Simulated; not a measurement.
# What a change does: single-point calculation on AlBr$_{2}$

System: AlBr$_{2}$, multiplicity 2.
Method of run 1: UKS PBE0-D4/def2-TZVPP.

The geometry comes from this level: PBE0-D4/def2-TZVP. Text and figures count atoms from 1; the logs count them from 0 in places.

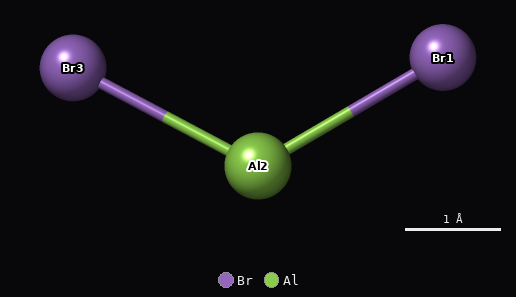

Fig. 1: The structure as given in the input (ball-and-stick view, seen at a tilt; atoms are numbered from 1 in the order of the input). Sticks mark near contacts. Bond lengths as drawn: Al–Br 2.27 Å.

### The input, run 1
```yaml
crystal:
  periodic: [false, false, false]
  atoms:
    - {symbol: Br, position_ang: [0.607022, 1.799798, 0.519438]}
    - {symbol: Al, position_ang: [0.569024, -0.451947, 0.265199]}
    - {symbol: Br, position_ang: [-1.186946, -1.412652, -0.797837]}
basis:
  gaussian: {orbitals: def2-TZVPP}
magnetization: {spin_polarized: true, initial_magnetization: 1}
hamiltonian: {xc: pbe0, dispersion: d4}
output: {orbitals: {seedname: orbitals}}
```

Hardware: 2 CPU threads, shared host.

### Output (run 1)
```
Functional definition: PBE0
  parameter a = 0.25
  parameter kappa = 0.804
  parameter beta = 0.06672455060314922
  exchange = (1 - a)*pbe_x(kappa = kappa, mu = beta*pi^2/3) + a*exact_x
  correlation = pbe_c(beta = beta)
914 factors; integrals over basis functions are off by at most 6.9e-4 eV
mean field evaluation 1: about -146672.4486 eV, gradient 9.4e0 eV
mean field evaluation 2: about -146672.5398 eV, gradient 1.0e1 eV
mean field evaluation 4: about -146673.1352 eV, gradient 3.9e-1 eV
mean field evaluation 8: about -146673.1932 eV, gradient 4.1e-2 eV
mean field evaluation 16: about -146673.1932 eV, gradient 6.7e-5 eV
mean field -146673.19318938 eV, -5390.1404310484 hartree, gradient 6.7e-5 eV, S^2 0.752544; 0 other end points of the search recorded, 0 dependent functions left out
reference -146673.19321370 eV, -5390.1404319423 hartree; 42, 41 occupied and 96, 97 virtual orbitals, 914 factors
Total energy: -146673.27901743 eV, -5390.1435851713 hartree
```

The input of run 2 differs as follows (lines with − go, lines with + come):
```diff
-  gaussian: {orbitals: def2-TZVPP}
+  gaussian: {orbitals: def2-SVP}
```

Predict how the results change.

The total energy of run 2 is 445.7 kcal/mol higher, which measures the change of settings and not a stability. The HOMO goes from −6.58 to −6.53 eV. The basis functions go from 138 to 82.

### Output (run 2)
```
Functional definition: PBE0
  parameter a = 0.25
  parameter kappa = 0.804
  parameter beta = 0.06672455060314922
  exchange = (1 - a)*pbe_x(kappa = kappa, mu = beta*pi^2/3) + a*exact_x
  correlation = pbe_c(beta = beta)
764 factors; integrals over basis functions are off by at most 8.1e-4 eV
mean field evaluation 1: about -146653.2256 eV, gradient 8.6e0 eV
mean field evaluation 2: about -146653.2242 eV, gradient 9.8e0 eV
mean field evaluation 4: about -146653.8451 eV, gradient 2.6e-1 eV
mean field evaluation 8: about -146653.8656 eV, gradient 2.5e-2 eV
mean field evaluation 16: about -146653.8656 eV, gradient 4.5e-5 eV
mean field -146653.86560315 eV, -5389.4301553555 hartree, gradient 3.7e-5 eV, S^2 0.752282; 0 other end points of the search recorded, 0 dependent functions left out
reference -146653.86562767 eV, -5389.4301562565 hartree; 42, 41 occupied and 40, 41 virtual orbitals, 764 factors
Total energy: -146653.95143140 eV, -5389.4333094855 hartree
```

### The two runs side by side

| quantity | run 1 | run 2 |
| --- | --- | --- |
| outcome | converged | converged |
| total energy (hartree) | −5390.143585 | −5389.433309 |
| HOMO (eV) | −6.58 | −6.53 |
| LUMO (eV) | −3.38 | −3.37 |
| ⟨S²⟩ | 0.753 | 0.752 |
| basis functions | 138 | 82 |
| wall time (shared host) | 5.5 s | 2.6 s |
